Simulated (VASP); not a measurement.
# Run report: C₁₆H (charge +1), molecular dynamics (part 1 of 7)

C₁₆H (defect cell, 17 atoms in the cell, total charge +1), computed with Kohn-Sham DFT of a periodic cell, PBE, VASP PAW PBE potentials, recommended, no spin polarisation (VASP 6.6.1).

It belongs to a series of runs on one base structure; here: dynamics from the last frame of the run before.

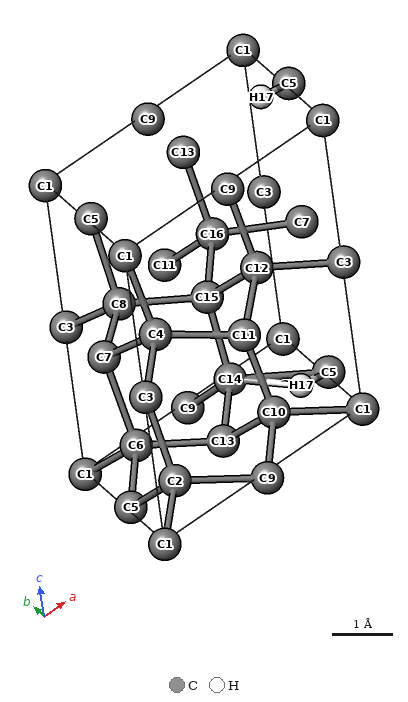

**Figure 1.** The input geometry (ball-and-stick view of the cell of the calculation, seen slightly off an axis; atoms are numbered from 1 in the order of the input).

**INCAR**
```
PREC     = Accurate       # precision mode
ENCUT    = 520            # plane-wave cutoff, eV
EDIFF    = 1E-5           # SCF threshold, eV
ISMEAR   = -1             # smearing method
SIGMA    = 0.02           # smearing width, eV
LREAL    = Auto         
LASPH    = T              # aspherical terms in the spheres
NELM     = 100            # most SCF steps
ALGO     = Normal         # electronic algorithm
ISIF     = 2              # what is computed and relaxed
LWAVE    = F              # write WAVECAR
LCHARG   = F              # write CHGCAR
GGA      = PE             # functional
NELECT   = 64.0         
IBRION   = 0              # ionic algorithm
NSW      = 40             # ionic steps
POTIM    = 0.5            # step
TEBEG    = 840.0        
TEEND    = 840.0        
ISYM     = 0            
NELMIN   = 4            
RANDOM_SEED= 16462 0 0    
MDALGO   = 3            
LANGEVIN_GAMMA= 20 20
```

**KPOINTS**
```
regular mesh
0
Gamma
  2 2 2
```

**POSCAR**
```
HC16
1.0
    0.0000000000      3.5700000000      3.5700000000
    3.5700000000      0.0000000000      3.5700000000
    3.5700000000      3.5700000000      0.0000000000
C H
16 1
Direct
    0.0007307600     -0.0018691200     -0.0101619200
    0.1282710400      0.1212291600      0.1208771000
    0.0110618200      0.0117917100      0.4911194100
    0.1344025500      0.1309498600      0.6224104500
    0.0308123000      0.5037450500     -0.0186823800
    0.1378692200      0.6348972700      0.1136919500
    0.0037671000      0.5061153700      0.5141593500
    0.1490594000      0.6362761700      0.5985340300
    0.5182243300      0.0013415800     -0.0229616200
    0.6260821300      0.1119494400      0.1268235800
    0.5021996400      0.0025158900      0.4784423100
    0.6451753900      0.1302100600      0.6147767200
    0.4988827400      0.5007466200     -0.0075633300
    0.6121358400      0.6288467600      0.1226080900
    0.5176126100      0.5039538100      0.4814088300
    0.6261802600      0.6401692000      0.6160469600
    0.8583168900      0.3941918900      1.0424424100
```

Hardware: 1 thread of Intel Xeon (Granite Rapids), 176 GiB of memory available, shared host.

Run as:
```bash
cat potpaw_PBE.64/C/POTCAR potpaw_PBE.64/H/POTCAR > POTCAR
mpirun -np 1 vasp_std > vasp.out
```

**OSZICAR**
```
N       E                     dE             d eps       ncg     rms          rms(c)
DAV:   1     0.198336384169E+03    0.19834E+03   -0.34669E+04   656   0.154E+03
DAV:   2    -0.142938541369E+03   -0.34127E+03   -0.32384E+03   841   0.282E+02
DAV:   3    -0.157430073010E+03   -0.14492E+02   -0.14346E+02   808   0.579E+01
DAV:   4    -0.157683920145E+03   -0.25385E+00   -0.25266E+00   824   0.797E+00
DAV:   5    -0.157690826115E+03   -0.69060E-02   -0.68975E-02   808   0.115E+00    0.160E+01
DAV:   6    -0.154251485349E+03    0.34393E+01   -0.25482E+00   800   0.801E+00    0.954E+00
DAV:   7    -0.152972679221E+03    0.12788E+01   -0.35008E+00   742   0.915E+00    0.223E+00
DAV:   8    -0.152980028258E+03   -0.73490E-02   -0.13965E-01   800   0.213E+00    0.611E-01
DAV:   9    -0.152982618109E+03   -0.25899E-02   -0.14694E-02   808   0.630E-01    0.116E-01
DAV:  10    -0.152982522247E+03    0.95862E-04   -0.68357E-04   816   0.164E-01    0.671E-02
DAV:  11    -0.152982605493E+03   -0.83246E-04   -0.37156E-04   808   0.112E-01    0.211E-02
DAV:  12    -0.152982619400E+03   -0.13907E-04   -0.41927E-05   672   0.342E-02    0.107E-02
DAV:  13    -0.152982625511E+03   -0.61111E-05   -0.66863E-06   528   0.155E-02
      1 T=   791. E= -.15124361E+03 F= -.15298263E+03 E0= -.15298263E+03  EK= 0.17390E+01 SP= 0.00E+00 SK= 0.00E+00
       N       E                     dE             d eps       ncg     rms          rms(c)
DAV:   1    -0.153033918792E+03   -0.51299E-01   -0.14776E+00   677   0.687E+00    0.230E-01
DAV:   2    -0.153035928460E+03   -0.20097E-02   -0.27326E-02   832   0.863E-01    0.153E-01
DAV:   3    -0.153035675385E+03    0.25307E-03   -0.93920E-04   815   0.178E-01    0.691E-02
DAV:   4    -0.153035654086E+03    0.21299E-04   -0.19322E-04   808   0.718E-02    0.263E-02
DAV:   5    -0.153035655043E+03   -0.95663E-06   -0.17604E-05   591   0.237E-02
      2 T=   760. E= -.15136519E+03 F= -.15303566E+03 E0= -.15303566E+03  EK= 0.16705E+01 SP= 0.00E+00 SK= 0.00E+00
       N       E                     dE             d eps       ncg     rms          rms(c)
DAV:   1    -0.153084928767E+03   -0.49275E-01   -0.39410E-02   710   0.178E+00    0.720E-02
DAV:   2    -0.153085746198E+03   -0.81743E-03   -0.83853E-03   792   0.512E-01    0.469E-02
DAV:   3    -0.153085732409E+03    0.13789E-04   -0.79241E-05   824   0.506E-02    0.334E-02
DAV:   4    -0.153085717472E+03    0.14937E-04   -0.38547E-05   727   0.374E-02    0.947E-03
DAV:   5    -0.153085717929E+03   -0.45660E-06   -0.89737E-06   468   0.153E-02
      3 T=   751. E= -.15143590E+03 F= -.15308572E+03 E0= -.15308572E+03  EK= 0.16498E+01 SP= 0.00E+00 SK= 0.00E+00
       N       E                     dE             d eps       ncg     rms          rms(c)
DAV:   1    -0.153119360833E+03   -0.33643E-01   -0.32341E-02   720   0.171E+00    0.623E-02
DAV:   2    -0.153120109698E+03   -0.74887E-03   -0.75802E-03   800   0.487E-01    0.422E-02
DAV:   3    -0.153120098530E+03    0.11168E-04   -0.64383E-05   799   0.463E-02    0.314E-02
DAV:   4    -0.153120084487E+03    0.14043E-04   -0.43642E-05   720   0.387E-02    0.101E-02
DAV:   5    -0.153120084900E+03   -0.41300E-06   -0.87446E-06   469   0.154E-02
      4 T=   740. E= -.15149505E+03 F= -.15312008E+03 E0= -.15312008E+03  EK= 0.16250E+01 SP= 0.00E+00 SK= 0.00E+00
       N       E                     dE             d eps       ncg     rms          rms(c)
DAV:   1    -0.153150177868E+03   -0.30093E-01   -0.44338E-02   689   0.186E+00    0.719E-02
DAV:   2    -0.153151092018E+03   -0.91415E-03   -0.93391E-03   800   0.539E-01    0.485E-02
DAV:   3    -0.153151077255E+03    0.14764E-04   -0.77375E-05   807   0.504E-02    0.348E-02
DAV:   4    -0.153151061366E+03    0.15889E-04   -0.38374E-05   728   0.369E-02    0.101E-02
DAV:   5    -0.153151061762E+03   -0.39615E-06   -0.89362E-06   485   0.150E-02
      5 T=   779. E= -.15143916E+03 F= -.15315106E+03 E0= -.15315106E+03  EK= 0.17119E+01 SP= 0.00E+00 SK= 0.00E+00
       N       E                     dE             d eps       ncg     rms          rms(c)
DAV:   1    -0.153166670190E+03   -0.15609E-01   -0.47045E-02   694   0.196E+00    0.747E-02
DAV:   2    -0.153167749265E+03   -0.10791E-02   -0.10999E-02   767   0.581E-01    0.498E-02
DAV:   3    -0.153167735742E+03    0.13523E-04   -0.94514E-05   816   0.546E-02    0.353E-02
DAV:   4    -0.153167720347E+03    0.15395E-04   -0.37917E-05   728   0.376E-02    0.101E-02
DAV:   5    -0.153167721074E+03   -0.72760E-06   -0.10530E-05   565   0.159E-02
      6 T=   834. E= -.15133573E+03 F= -.15316772E+03 E0= -.15316772E+03  EK= 0.18320E+01 SP= 0.00E+00 SK= 0.00E+00
       N       E                     dE             d eps       ncg     rms          rms(c)
DAV:   1    -0.153173781583E+03   -0.60612E-02   -0.44573E-02   770   0.197E+00    0.772E-02
DAV:   2    -0.153174810977E+03   -0.10294E-02   -0.10445E-02   768   0.577E-01    0.494E-02
DAV:   3    -0.153174800364E+03    0.10613E-04   -0.95464E-05   848   0.545E-02    0.357E-02
DAV:   4    -0.153174786714E+03    0.13651E-04   -0.32780E-05   704   0.347E-02    0.123E-02
DAV:   5    -0.153174786923E+03   -0.20976E-06   -0.89078E-06   485   0.155E-02
      7 T=   892. E= -.15121378E+03 F= -.15317479E+03 E0= -.15317479E+03  EK= 0.19610E+01 SP= 0.00E+00 SK= 0.00E+00
       N       E                     dE             d eps       ncg     rms          rms(c)
DAV:   1    -0.153158205054E+03    0.16582E-01   -0.37339E-02   727   0.197E+00    0.782E-02
DAV:   2    -0.153159185602E+03   -0.98055E-03   -0.99729E-03   760   0.569E-01    0.482E-02
DAV:   3    -0.153159174371E+03    0.11231E-04   -0.87313E-05   832   0.517E-02    0.346E-02
DAV:   4    -0.153159160189E+03    0.14182E-04   -0.29055E-05   656   0.324E-02    0.111E-02
DAV:   5    -0.153159160556E+03   -0.36695E-06   -0.91136E-06   483   0.151E-02
      8 T=   915. E= -.15114792E+03 F= -.15315916E+03 E0= -.15315916E+03  EK= 0.20112E+01 SP= 0.00E+00 SK= 0.00E+00
       N       E                     dE             d eps       ncg     rms          rms(c)
DAV:   1    -0.153124847471E+03    0.34313E-01   -0.30910E-02   729   0.191E+00    0.688E-02
DAV:   2    -0.153125768103E+03   -0.92063E-03   -0.93103E-03   766   0.541E-01    0.480E-02
DAV:   3    -0.153125754960E+03    0.13143E-04   -0.78452E-05   840   0.502E-02    0.362E-02
DAV:   4    -0.153125736372E+03    0.18587E-04   -0.42477E-05   719   0.391E-02    0.125E-02
DAV:   5    -0.153125736481E+03   -0.10841E-06   -0.10452E-05   461   0.165E-02
      9 T=   892. E= -.15116579E+03 F= -.15312574E+03 E0= -.15312574E+03  EK= 0.19599E+01 SP= 0.00E+00 SK= 0.00E+00
       N       E                     dE             d eps       ncg     rms          rms(c)
DAV:   1    -0.153092048064E+03    0.33688E-01   -0.51845E-02   704   0.208E+00    0.781E-02
DAV:   2    -0.153093192256E+03   -0.11442E-02   -0.11639E-02   768   0.606E-01    0.501E-02
DAV:   3    -0.153093177441E+03    0.14814E-04   -0.99786E-05   848   0.571E-02    0.357E-02
DAV:   4    -0.153093161446E+03    0.15995E-04   -0.41446E-05   720   0.382E-02    0.123E-02
DAV:   5    -0.153093161645E+03   -0.19858E-06   -0.97353E-06   501   0.161E-02
     10 T=   848. E= -.15122906E+03 F= -.15309316E+03 E0= -.15309316E+03  EK= 0.18641E+01 SP= 0.00E+00 SK= 0.00E+00
       N       E                     dE             d eps       ncg     rms          rms(c)
DAV:   1    -0.153055205099E+03    0.37956E-01   -0.75365E-02   711   0.220E+00    0.799E-02
DAV:   2    -0.153056331321E+03   -0.11262E-02   -0.11412E-02   784   0.594E-01    0.547E-02
DAV:   3    -0.153056314028E+03    0.17293E-04   -0.10520E-04   816   0.580E-02    0.408E-02
DAV:   4    -0.153056290593E+03    0.23435E-04   -0.62439E-05   760   0.470E-02    0.104E-02
DAV:   5    -0.153056291373E+03   -0.77960E-06   -0.13501E-05   536   0.185E-02
     11 T=   787. E= -.15132666E+03 F= -.15305629E+03 E0= -.15305629E+03  EK= 0.17296E+01 SP= 0.00E+00 SK= 0.00E+00
       N       E                     dE             d eps       ncg     rms          rms(c)
DAV:   1    -0.153019735749E+03    0.36555E-01   -0.53386E-02   685   0.199E+00    0.713E-02
DAV:   2    -0.153020677060E+03   -0.94131E-03   -0.95541E-03   800   0.543E-01    0.490E-02
DAV:   3    -0.153020664405E+03    0.12656E-04   -0.92294E-05   839   0.537E-02    0.365E-02
DAV:   4    -0.153020648305E+03    0.16099E-04   -0.30916E-05   696   0.335E-02    0.127E-02
DAV:   5    -0.153020648270E+03    0.35357E-07   -0.10348E-05   485   0.166E-02
     12 T=   754. E= -.15136276E+03 F= -.15302065E+03 E0= -.15302065E+03  EK= 0.16579E+01 SP= 0.00E+00 SK= 0.00E+00
       N       E                     dE             d eps       ncg     rms          rms(c)
DAV:   1    -0.152989431935E+03    0.31216E-01   -0.33820E-02   706   0.179E+00    0.680E-02
DAV:   2    -0.152990253104E+03   -0.82117E-03   -0.82965E-03   784   0.508E-01    0.441E-02
DAV:   3    -0.152990244151E+03    0.89526E-05   -0.70206E-05   808   0.476E-02    0.322E-02
DAV:   4    -0.152990232542E+03    0.11609E-04   -0.21401E-05   568   0.299E-02    0.113E-02
DAV:   5    -0.152990232774E+03   -0.23230E-06   -0.97288E-06   493   0.161E-02
     13 T=   754. E= -.15133315E+03 F= -.15299023E+03 E0= -.15299023E+03  EK= 0.16571E+01 SP= 0.00E+00 SK= 0.00E+00
       N       E                     dE             d eps       ncg     rms          rms(c)
DAV:   1    -0.152960805593E+03    0.29427E-01   -0.24917E-02   752   0.171E+00    0.603E-02
DAV:   2    -0.152961540374E+03   -0.73478E-03   -0.73846E-03   768   0.480E-01    0.394E-02
DAV:   3    -0.152961531877E+03    0.84970E-05   -0.58107E-05   783   0.434E-02    0.292E-02
DAV:   4    -0.152961519748E+03    0.12128E-04   -0.28184E-05   672   0.319E-02    0.104E-02
DAV:   5    -0.152961519832E+03   -0.84252E-07   -0.69417E-06   464   0.135E-02
     14 T=   744. E= -.15132580E+03 F= -.15296152E+03 E0= -.15296152E+03  EK= 0.16357E+01 SP= 0.00E+00 SK= 0.00E+00
       N       E                     dE             d eps       ncg     rms          rms(c)
DAV:   1    -0.152935064916E+03    0.26455E-01   -0.50307E-02   703   0.189E+00    0.673E-02
DAV:   2    -0.152935914949E+03   -0.85003E-03   -0.86284E-03   784   0.513E-01    0.471E-02
DAV:   3    -0.152935903346E+03    0.11602E-04   -0.82463E-05   824   0.508E-02    0.351E-02
DAV:   4    -0.152935886913E+03    0.16434E-04   -0.40490E-05   728   0.379E-02    0.936E-03
DAV:   5    -0.152935887300E+03   -0.38756E-06   -0.89959E-06   480   0.150E-02
     15 T=   716. E= -.15136181E+03 F= -.15293589E+03 E0= -.15293589E+03  EK= 0.15741E+01 SP= 0.00E+00 SK= 0.00E+00
       N       E                     dE             d eps       ncg     rms          rms(c)
DAV:   1    -0.152911688962E+03    0.24198E-01   -0.42683E-02   683   0.180E+00    0.727E-02
DAV:   2    -0.152912474654E+03   -0.78569E-03   -0.79974E-03   784   0.496E-01    0.450E-02
DAV:   3    -0.152912462033E+03    0.12621E-04   -0.72810E-05   839   0.485E-02    0.314E-02
DAV:   4    -0.152912450810E+03    0.11223E-04   -0.26190E-05   615   0.312E-02    0.954E-03
DAV:   5    -0.152912451271E+03   -0.46120E-06   -0.75810E-06   508   0.144E-02
     16 T=   721. E= -.15132766E+03 F= -.15291245E+03 E0= -.15291245E+03  EK= 0.15848E+01 SP= 0.00E+00 SK= 0.00E+00
       N       E                     dE             d eps       ncg     rms          rms(c)
DAV:   1    -0.152885225947E+03    0.27225E-01   -0.51131E-02   696   0.186E+00    0.762E-02
DAV:   2    -0.152886085583E+03   -0.85964E-03   -0.87136E-03   800   0.513E-01    0.472E-02
DAV:   3    -0.152886073786E+03    0.11797E-04   -0.87895E-05   832   0.531E-02    0.344E-02
DAV:   4    -0.152886060724E+03    0.13062E-04   -0.38508E-05   712   0.364E-02    0.106E-02
DAV:   5    -0.152886061026E+03   -0.30206E-06   -0.83214E-06   509   0.150E-02
     17 T=   738. E= -.15126430E+03 F= -.15288606E+03 E0= -.15288606E+03  EK= 0.16218E+01 SP= 0.00E+00 SK= 0.00E+00
       N       E                     dE             d eps       ncg     rms          rms(c)
DAV:   1    -0.152867124339E+03    0.18936E-01   -0.46428E-02   731   0.183E+00    0.691E-02
DAV:   2    -0.152867937161E+03   -0.81282E-03   -0.82424E-03   800   0.503E-01    0.467E-02
DAV:   3    -0.152867926053E+03    0.11107E-04   -0.77236E-05   816   0.488E-02    0.342E-02
DAV:   4    -0.152867911826E+03    0.14227E-04   -0.32675E-05   672   0.341E-02    0.967E-03
DAV:   5    -0.152867912207E+03   -0.38073E-06   -0.80826E-06   517   0.143E-02
     18 T=   724. E= -.15127747E+03 F= -.15286791E+03 E0= -.15286791E+03  EK= 0.15904E+01 SP= 0.00E+00 SK= 0.00E+00
       N       E                     dE             d eps       ncg     rms          rms(c)
DAV:   1    -0.152860213448E+03    0.76984E-02   -0.25013E-02   761   0.160E+00    0.695E-02
DAV:   2    -0.152860874708E+03   -0.66126E-03   -0.66756E-03   760   0.463E-01    0.378E-02
DAV:   3    -0.152860869450E+03    0.52588E-05   -0.54928E-05   798   0.419E-02    0.263E-02
DAV:   4    -0.152860862912E+03    0.65376E-05   -0.20431E-05   592   0.279E-02
     19 T=   716. E= -.15128722E+03 F= -.15286086E+03 E0= -.15286086E+03  EK= 0.15736E+01 SP= 0.00E+00 SK= 0.00E+00
       N       E                     dE             d eps       ncg     rms          rms(c)
DAV:   1    -0.152856286233E+03    0.45832E-02   -0.41411E-02   746   0.181E+00    0.626E-02
DAV:   2    -0.152857144494E+03   -0.85826E-03   -0.87407E-03   784   0.522E-01    0.453E-02
DAV:   3    -0.152857130850E+03    0.13644E-04   -0.73983E-05   815   0.495E-02    0.330E-02
DAV:   4    -0.152857114925E+03    0.15926E-04   -0.39670E-05   728   0.374E-02    0.106E-02
DAV:   5    -0.152857115251E+03   -0.32654E-06   -0.91857E-06   494   0.154E-02
     20 T=   728. E= -.15125848E+03 F= -.15285712E+03 E0= -.15285712E+03  EK= 0.15986E+01 SP= 0.00E+00 SK= 0.00E+00
       N       E                     dE             d eps       ncg     rms          rms(c)
DAV:   1    -0.152854788592E+03    0.23263E-02   -0.34238E-02   776   0.173E+00    0.682E-02
DAV:   2    -0.152855583356E+03   -0.79476E-03   -0.81043E-03   768   0.500E-01    0.448E-02
DAV:   3    -0.152855568039E+03    0.15317E-04   -0.66534E-05   823   0.477E-02    0.326E-02
DAV:   4    -0.152855551811E+03    0.16227E-04   -0.42106E-05   720   0.386E-02    0.102E-02
DAV:   5    -0.152855552142E+03   -0.33018E-06   -0.91648E-06   493   0.155E-02
     21 T=   714. E= -.15128715E+03 F= -.15285555E+03 E0= -.15285555E+03  EK= 0.15684E+01 SP= 0.00E+00 SK= 0.00E+00
       N       E                     dE             d eps       ncg     rms          rms(c)
DAV:   1    -0.152862113100E+03   -0.65613E-02   -0.58372E-02   720   0.197E+00    0.758E-02
DAV:   2    -0.152863120708E+03   -0.10076E-02   -0.10271E-02   800   0.561E-01    0.513E-02
DAV:   3    -0.152863106669E+03    0.14039E-04   -0.87112E-05   831   0.535E-02    0.368E-02
DAV:   4    -0.152863090213E+03    0.16456E-04   -0.48241E-05   759   0.410E-02    0.941E-03
DAV:   5    -0.152863090562E+03   -0.34895E-06   -0.90804E-06   501   0.158E-02
     22 T=   695. E= -.15133516E+03 F= -.15286309E+03 E0= -.15286309E+03  EK= 0.15279E+01 SP= 0.00E+00 SK= 0.00E+00
       N       E                     dE             d eps       ncg     rms          rms(c)
DAV:   1    -0.152879197010E+03   -0.16107E-01   -0.34145E-02   758   0.178E+00    0.653E-02
DAV:   2    -0.152880022628E+03   -0.82562E-03   -0.83607E-03   776   0.508E-01    0.454E-02
DAV:   3    -0.152880010245E+03    0.12383E-04   -0.66586E-05   830   0.461E-02    0.336E-02
DAV:   4    -0.152879993897E+03    0.16348E-04   -0.39885E-05   744   0.371E-02    0.891E-03
DAV:   5    -0.152879994249E+03   -0.35199E-06   -0.82435E-06   493   0.145E-02
```

Run time: the PBE dynamics run behind this (17 atoms in its input) took 8.4 min of wall time on one MPI rank of Intel Xeon 6975P-C (Granite Rapids). The machine was shared, so the time is rough.
